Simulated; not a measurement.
## Electronic structure of C$_{2}$H$_{4}$FNSi (SMILES N=C=C(F)[SiH3]) in real space

The calculation's input:

```
crystal:
  periodic: [false, false, false]
  atoms:
    - {symbol: N, position_ang: [1.052553, 2.214208, -0.091283]}
    - {symbol: C, position_ang: [0.660828, 1.109399, -0.421222]}
    - {symbol: C, position_ang: [0.329814, -0.141225, -0.657838]}
    - {symbol: F, position_ang: [0.652580, -0.689496, -1.861287]}
    - {symbol: Si, position_ang: [-0.580646, -1.185976, 0.580843]}
    - {symbol: H, position_ang: [0.427500, 2.992584, -0.298923]}
    - {symbol: H, position_ang: [0.222986, -2.384205, 0.932622]}
    - {symbol: H, position_ang: [-1.884743, -1.630826, 0.025601]}
    - {symbol: H, position_ang: [-0.792369, -0.330762, 1.774387]}
basis:
  gaussian: {orbitals: def2-TZVPP}
hamiltonian: {xc: pbe0, dispersion: d4}
output: {orbitals: {seedname: orbitals}}
```

Command:

```sh
dft run in.yaml --threads 2 --pin off --events-out ev --progress --plain --max-ram 4352MiB
```

Geometry: PBE0-D4/def2-TZVP.

Level of theory: RKS PBE0-D4/def2-TZVPP.

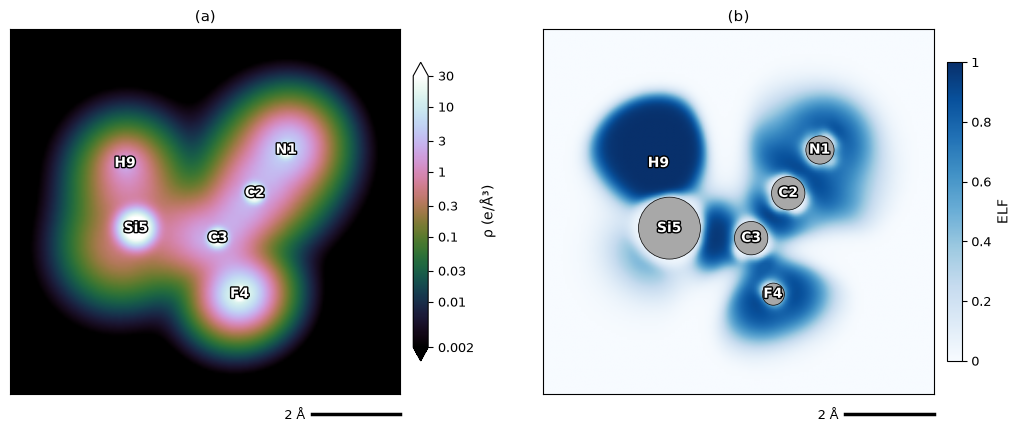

Figure 1. (a) total electron density; (b) electron localisation function on the plane of atoms C3, Si5 and H9. Grey discs cover the atomic cores in the ELF map.

**Describe what can be read from this map.**

Atoms in the plane: N, C, F, Si and H.
C–N (1.22 Å): the density is about 3.2 e/Å³ at the midpoint; the ELF peaks at about 0.90 between the atoms; a short, multiple covalent bond.
C–C (1.32 Å): the density is about 2.4 e/Å³ at the midpoint; the ELF peaks at about 0.90 between the atoms: a short, multiple covalent bond.
C–F (1.36 Å): the density is about 2.2 e/Å³ at the midpoint, with its minimum of 1.7 e/Å³ about 0.5 Å from C; the ELF peaks at about 0.85 between the atoms; a shared but strongly polarised pair.
C–Si (1.86 Å): ρ at the midpoint is about 0.97 e/Å³; the ELF peaks at about 0.95 between the atoms (a covalent bond).
Si–H (1.48 Å): ρ is about 0.81 e/Å³ halfway; the ELF climbs to about 1 towards the hydrogen, as it does in any bond to H.
The ELF also peaks beside F4, away from the bonds: lone-pair regions.

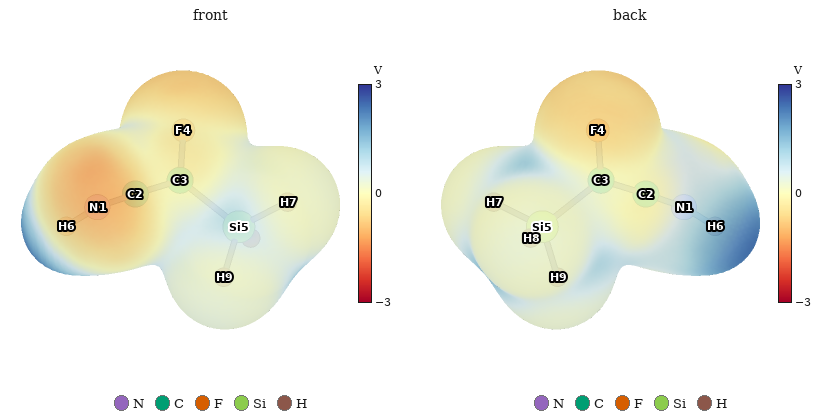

Figure 2. The molecular electrostatic potential painted on the density surface at 0.002 e/bohr³, seen from the front and from behind; the colour scale runs from red (negative) to blue (positive).

**Which sites attract a positive test charge, and which a negative one?**

A positive charge is drawn to the negative regions and a negative charge to the positive ones. The most negative region (about −1.2 V) lies over N1, the most positive (about +2.4 V) over H6. N1 is a likely acceptor of a hydrogen bond.

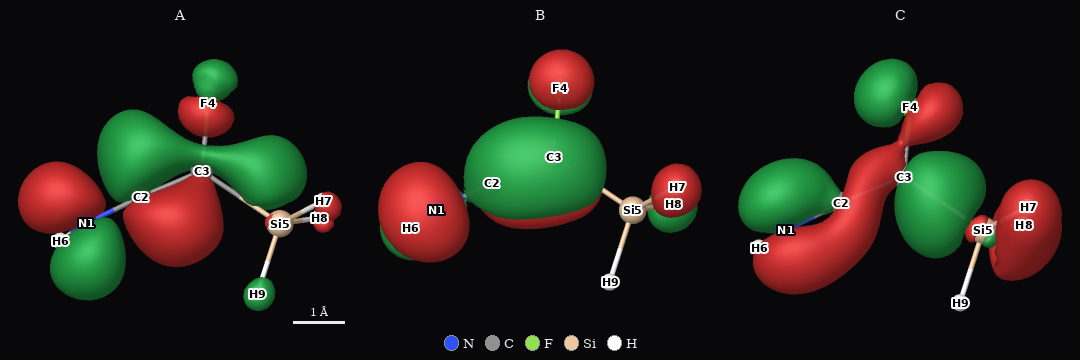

Figure 3. Three frontier orbitals at ±0.1 Å⁻³ᐟ² (green and red are the two phases), in no order.

**Order the three orbitals by energy and name them.**

C is the HOMO−1 (−9.73 eV). It lies mainly on C3 (about 20 %), Si5 (about 20 %), N1 (about 20 %), F4 (about 15 %) and C2 (about 10 %). B is the HOMO (−6.95 eV). It lies mainly on C3 (about 35 %), N1 (about 20 %), C2 (about 20 %) and F4 (about 10 %). A is the LUMO (−1.39 eV). By Hirshfeld shares it lies mainly on C2 (about 30 %), N1 (about 30 %), C3 (about 15 %), Si5 (about 10 %) and F4 (about 10 %); π-antibonding (π*) across C2–N1.

**What is the HOMO–LUMO gap?**

5.56 eV between the orbital energies.

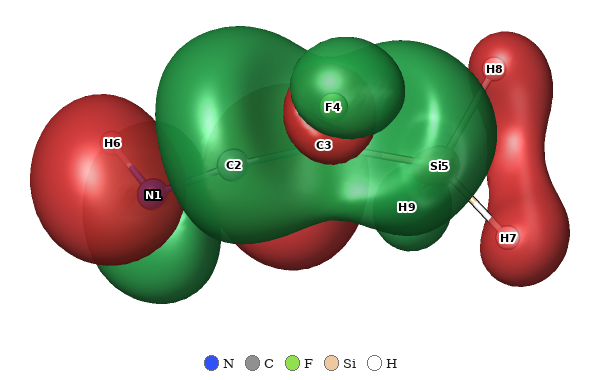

Figure 4. The LUMO at ±0.06 Å⁻³ᐟ² (green and red are the two phases), seen from one side.

**Where does this orbital lie, and at what energy?**

Its weight (Hirshfeld) is mainly on C2 (about 30 %), N1 (about 30 %), C3 (about 15 %), Si5 (about 10 %) and F4 (about 10 %); π-antibonding (π*) across C2–N1. Its energy is −1.39 eV.

The PBE0-D4/def2-TZVPP single point behind this (9 atoms in its input) needed 3.5 s (wall time) on 2 threads of Arm Neoverse V1. The host was shared with other jobs. The program was a development build.
